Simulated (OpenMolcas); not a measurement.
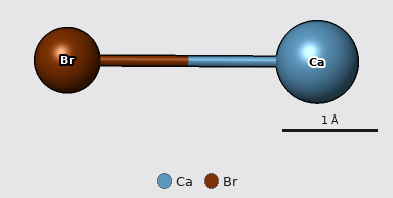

**Figure 1.** The input geometry (ball-and-stick view, seen on its broad side). Sticks mark near contacts. Bond lengths as drawn: Br–Ca 2.63 Å.

Single-point calculation of CaBr

The run: single-point calculation of CaBr, multiplicity 2, SMILES [Ca][Br]. Method and program: HF/STO-3G, UHF (OpenMolcas 26.06).

The geometry comes from this level: GFN2-xTB.

The input:
```
>>> EXPORT MOLCAS_PRINT=2

&GATEWAY
  Coord
  2
  angstrom
  Ca       0.000000       0.000000       0.000000
  Br       0.000000       0.000000       2.632710
  Basis
  STO-3G
  Group
  NoSym

&SEWARD

&SCF
  UHF
  Spin
  2
  PrOrbitals
  1 1
```

Launched with:
```bash
export MOLCAS_MEM=1860
pymolcas step1.input > step1.log
```

What the program printed:
```
--- Start Module: gateway ---

                                              &GATEWAY

                       available to each process: 1.9 GB of memory, 1 thread

++    Symmetry information:
      ---------------------

                    Character Table for C1

                             E
                    a        1  x, y, xy, Rz, z, xz, Ry, yz, Rx, I
--

++    Basis set information:
      ----------------------

      Basis set label: CA.STO-3G.........

      Electronic valence basis set:
      ------------------
      Associated Effective Charge  20.000000 au
      Associated Actual Charge     20.000000 au
      Nuclear Model: Point charge

      Shell  nPrim  nBasis  Cartesian Spherical Contaminant
         s      12       4        X
         p       9       3        X

      Basis set label: BR.STO-3G.........

      Electronic valence basis set:
      ------------------
      Associated Effective Charge  35.000000 au
      Associated Actual Charge     35.000000 au
      Nuclear Model: Point charge

      Shell  nPrim  nBasis  Cartesian Spherical Contaminant
         s      12       4        X
         p       9       3        X
         d       3       1                 X
--

++    Molecular structure info:
      -------------------------

                    ************************************************
                    **** Cartesian Coordinates / bohr, angstrom ****
                    ************************************************

     Center  Label                x              y              z                     x              y              z
        1      CA1              0.000000       0.000000       0.000000              0.000000       0.000000       0.000000
        2      BR2              0.000000       0.000000       4.975101              0.000000       0.000000       2.632710
--

            Nuclear Potential Energy            140.70066486 au

--- Stop Module: gateway /rc=_RC_ALL_IS_WELL_ ---

--- Start Module: seward ---

                                              &SEWARD

                       available to each process: 1.9 GB of memory, 1 thread

               SEWARD will generate:
                  Multipole Moment integrals up to order  2
                  Kinetic Energy integrals
                  Nuclear Attraction integrals (point charge)
                  One-Electron Hamiltonian integrals
                  Velocity integrals
                  Orbital angular momentum around (  0.0000   0.0000   3.3027 )
                  Velocity quadrupole around (  0.0000   0.0000   3.3027 )
                  Two-Electron Repulsion integrals

                   Integrals are discarded if absolute value <: 1.00E-14
                   Integral cutoff threshold is set to       <: 1.00E-16

            Nuclear Potential Energy            140.70066486 au

      Basis set specifications :
      Symmetry species         a
      Basis functions           31

--- Stop Module: seward /rc=_RC_ALL_IS_WELL_ ---

--- Start Module: scf ---

                                                &SCF

                       available to each process: 1.9 GB of memory, 1 thread

++    Input section:
      --------------

      Header of the integral files:

      Cartesian coordinates in angstrom:
      -----------------------------------------------------
      No.  Label        X            Y            Z
      -----------------------------------------------------
       1   CA1        0.00000000   0.00000000   0.00000000
       2   BR2        0.00000000   0.00000000   2.63271000
      -----------------------------------------------------
      Nuclear repulsion energy =  140.70066486
--

++    Orbital specifications:
      -----------------------

      Symmetry species               1
                                     a
      Frozen orbitals                0
      Occupied orbitals alpha       28
      Occupied orbitals beta        27
      Secondary orbitals alpha       3
      Secondary orbitals beta        4
      Deleted orbitals               0
      Total number of orbitals      31
      Number of basis functions     31
--

      Molecular charge                           0.000

++    Optimization specifications:
      ----------------------------

      SCF Algorithm: Conventional USCF
      D(i)-D(i-1) density differences are used
      Number of density matrices in core                 5
      Maximum number of NDDO SCF iterations            400
      Maximum number of HF SCF iterations              400
      Threshold for SCF energy change             1.00E-09
      Threshold for density matrix                1.00E-04
      Threshold for Fock matrix                   1.50E-04
      Threshold for linear dependence             1.00E-09
      Threshold at which DIIS is turned on        1.50E-01
      Maximum depth in the DIIS procedure                5
      Maximum depth in the BFGS Hessian update          30
      Threshold at which QNR/C2DIIS is turned on  7.50E-02
      Threshold for Norm(delta) (QNR/C2DIIS)      1.00E-03
      All orbitals punched on: UHFORB
--

      Input vectors read from INPORB
      Orbital file label: *Guess orbitals

++ Convergence information
                               UHF SCF        iterations: Energy and convergence statistics

Iter     Tot. SCF        One-elec.       Two-elec.     Energy      Max Dij or  Max Fij      DNorm      TNorm      AccCon     Time
         Energy          Energy          Energy        Change      Delta Norm                                                in Sec.

 The total and one-electron energies are shifted by a value of      3000. a.u.

   1  -214.555246300 -1774.044216206  1418.788305047   0.00E+00    5.64E-01*   2.38E-01*    1.34E+01   3.21E+02   None         0.
   2  -214.690570963 -1768.460052936  1413.068817114  -1.35E-01*   1.54E-01*   2.85E-02*    2.21E+00   3.20E+02   EDIIS        0.
   3  -214.696365755 -1767.577236375  1412.180205761  -5.79E-03*   5.55E-02*   1.35E-02*    4.33E-01   3.20E+02   EDIIS        0.
   4  -214.697235281 -1767.523809009  1412.125908869  -8.70E-04*   5.93E-03*   1.07E-02*    1.60E-01   3.20E+02   c2DIIS       0.
   5  -214.697447332 -1767.480438402  1412.082326212  -2.12E-04*   3.98E-03*   4.87E-04*    1.72E-02   3.20E+02   QNRc2DIIS    0.
   6  -214.697449882 -1767.480054886  1412.081940145  -2.55E-06*   5.30E-03*   2.95E-04*    6.87E-03   3.20E+02   QNRc2DIIS    0.
   7  -214.697451179 -1767.475733771  1412.077617733  -1.30E-06*   4.74E-04    1.02E-04     9.14E-03   3.20E+02   QNRc2DIIS    0.
   8  -214.697451221 -1767.475080845  1412.076964765  -4.19E-08*   6.90E-04    6.99E-05     9.13E-04   3.20E+02   QNRc2DIIS    0.
   9  -214.697451252 -1767.474379868  1412.076263757  -3.10E-08*   4.32E-05    4.81E-06     1.41E-03   3.20E+02   QNRc2DIIS    0.
  10  -214.697451252 -1767.474423730  1412.076307619  -1.48E-10    5.68E-06    7.09E-07     9.21E-05   3.20E+02   QNRc2DIIS    0.

       Convergence after  10 Iterations
--

 *****************************************************************************************************************************
 *                                             SCF/KS-DFT Program, Final results                                             *
 *                                                       Final Results                                                       *
 *****************************************************************************************************************************

::    Total SCF energy                              -3214.6974512522
      One-electron energy                           -4767.4744237301
      Two-electron energy                            1412.0763076189
      Nuclear repulsion energy                        140.7006648589
      Kinetic energy (interpolated)                  3215.6788018805
      Virial theorem                                    0.9996948232
      Total spin, S(S+1)                                0.7535976809
      Total spin, S                                     0.5017972254
      Max non-diagonal density matrix element           0.0000032263
      Max non-diagonal Fock matrix element              0.0000003664

      All orbitals with orbital energies smaller than  E(LUMO)+0.5 are printed

++    Molecular orbitals:
      -------------------

      Title: UHF orbitals (alpha)

      Molecular orbitals for symmetry species 1: a

          Orbital            1         2         3         4         5         6         7         8         9        10
          Energy         -484.3294 -147.5586  -63.0599  -57.6092  -57.6077  -57.6077  -16.4190  -13.3417  -13.3412  -13.3412
          Occ. No.          1.0000    1.0000    1.0000    1.0000    1.0000    1.0000    1.0000    1.0000    1.0000    1.0000

          Orbital           11        12        13        14        15        16        17        18        19        20
          Energy           -9.0158   -6.7645   -6.7570   -6.7570   -2.1593   -2.1182   -2.1161   -2.1161   -2.1101   -2.1101
          Occ. No.          1.0000    1.0000    1.0000    1.0000    1.0000    1.0000    1.0000    1.0000    1.0000    1.0000

          Orbital           21        22        23        24        25        26        27        28        29        30
          Energy           -1.2744   -1.2701   -1.2701   -0.7655   -0.2972   -0.2508   -0.2508   -0.1777    0.1753    0.1753
          Occ. No.          1.0000    1.0000    1.0000    1.0000    1.0000    1.0000    1.0000    1.0000    0.0000    0.0000

          Orbital           31
          Energy            0.3232
          Occ. No.          0.0000

--

      All orbitals with orbital energies smaller than  E(LUMO)+0.5 are printed

++    Molecular orbitals:
      -------------------

      Title: UHF orbitals (beta)

      Molecular orbitals for symmetry species 1: a

          Orbital            1         2         3         4         5         6         7         8         9        10
          Energy         -484.3291 -147.5556  -63.0597  -57.6082  -57.6077  -57.6077  -16.4142  -13.3398  -13.3398  -13.3376
          Occ. No.          1.0000    1.0000    1.0000    1.0000    1.0000    1.0000    1.0000    1.0000    1.0000    1.0000

          Orbital           11        12        13        14        15        16        17        18        19        20
          Energy           -9.0150   -6.7615   -6.7569   -6.7569   -2.1484   -2.1173   -2.1154   -2.1154   -2.1101   -2.1101
          Occ. No.          1.0000    1.0000    1.0000    1.0000    1.0000    1.0000    1.0000    1.0000    1.0000    1.0000

          Orbital           21        22        23        24        25        26        27        28        29        30
          Energy           -1.2653   -1.2653   -1.2617   -0.7566   -0.2692   -0.2503   -0.2503    0.1068    0.2222    0.2222
          Occ. No.          1.0000    1.0000    1.0000    1.0000    1.0000    1.0000    1.0000    0.0000    0.0000    0.0000

          Orbital           31
          Energy            0.3655
          Occ. No.          0.0000

--

++    Molecular charges:
      ------------------

      Mulliken charges per centre and basis function type
      ---------------------------------------------------

                            CA1                     BR2
                     alpha        beta       alpha        beta
      1s           1.0000      1.0000      1.0000      1.0000
      2s           0.9997      0.9986      0.9999      0.9999
      2px          0.9983      0.9983      1.0000      1.0000
      2pz          0.9988      0.9984      0.9999      0.9999
      2py          0.9983      0.9983      1.0000      1.0000
      3s           1.0005      1.0005      0.9862      0.9845
      3px          0.9496      0.9535      0.9535      0.9640
      3pz          0.9703      0.9595      0.8396      0.7375
      3py          0.9496      0.9535      0.9535      0.9640
      4s           0.8666      0.1939      0.9999      0.9998
      3d2+         0.0000      0.0000      1.0000      1.0000
      3d1+         0.0000      0.0000      1.0000      1.0000
      3d0          0.0000      0.0000      0.9998      0.9998
      3d1-         0.0000      0.0000      1.0000      1.0000
      3d2-         0.0000      0.0000      1.0000      1.0000
      4px          0.0000      0.0000      0.9993      0.9994
      4pz          0.0000      0.0000      0.9971      0.9957
      4py          0.0000      0.0000      0.9993      0.9994
      *px          0.0994      0.0849      0.0000      0.0000
      *pz          0.3417      0.1322      0.0000      0.0000
      *py          0.0994      0.0849      0.0000      0.0000
      Total       10.2720      9.3562     17.7280     17.6438
      Total             19.6282                 35.3718

      Charge            0.3718                 -0.3718

      Total electronic charge=   55.000000

      Total            charge=   -0.000000
--

++    Molecular orbitals:
      -------------------

      Title: Natural orbitals

      Molecular orbitals for symmetry species 1: a

          Orbital            1         2         3         4         5         6         7         8         9        10
          Energy         -484.3292 -147.5571  -63.0598  -57.6087  -57.6077  -57.6077  -16.4166  -13.3396  -13.3405  -13.3405
          Occ. No.          2.0000    2.0000    2.0000    2.0000    2.0000    2.0000    2.0000    2.0000    2.0000    2.0000

          Orbital           11        12        13        14        15        16        17        18        19        20
          Energy           -9.0154   -6.7630   -6.7569   -6.7569   -2.1526   -2.1177   -2.1157   -2.1157   -2.1101   -2.1101
          Occ. No.          2.0000    2.0000    2.0000    2.0000    2.0000    2.0000    2.0000    2.0000    2.0000    2.0000

          Orbital           21        22        23        24        25        26        27        28        29        30
          Energy           -1.2610   -1.1874   -1.1874   -0.7503   -0.3309   -0.3309   -0.3009   -0.0338    0.3414    0.1987
          Occ. No.          2.0000    2.0000    2.0000    2.0000    1.9996    1.9996    1.9990    1.0000    0.0010    0.0004

          Orbital           31
          Energy            0.1987
          Occ. No.          0.0004

--

++    Molecular properties:
      ---------------------

      Charge (e):
                      =   -0.0000
      Dipole Moment (debye):
      Origin of the operator (angstrom)=    0.0000    0.0000    1.7477
                   X=  2.5390E-15               Y= -9.6252E-16               Z= -4.2853E+00           Total=  4.2853E+00
      Quadrupole Moment (debye*angstrom):
      Origin of the operator (angstrom)=    0.0000    0.0000    1.7477
                  XX= -3.2264E+01              XY=  2.1018E-15              XZ= -9.6124E-15              YY= -3.2264E+01
                  YZ=  4.8821E-15              ZZ= -3.4701E+01
      In traceless form (debye*angstrom)
                  XX=  1.2189E+00              XY=  3.1527E-15              XZ= -1.4419E-14              YY=  1.2189E+00
                  YZ=  7.3232E-15              ZZ= -2.4378E+00
--

--- Stop Module: scf /rc=_RC_ALL_IS_WELL_ ---

.##################.
.# Happy landing! #.
.##################.

    Timing: Wall=1.92 User=1.39 System=0.51
```

Results in brief:

- outcome: converged
- total energy: −3214.697451 hartree
- basis functions: 31
- ⟨S²⟩: 0.754
- dipole moment: 4.29 debye
- hardware: 1 thread of AMD EPYC (Zen 3), 24 GiB of memory available, shared host
- wall time: 2.1 s
- peak memory: 0.37 GiB
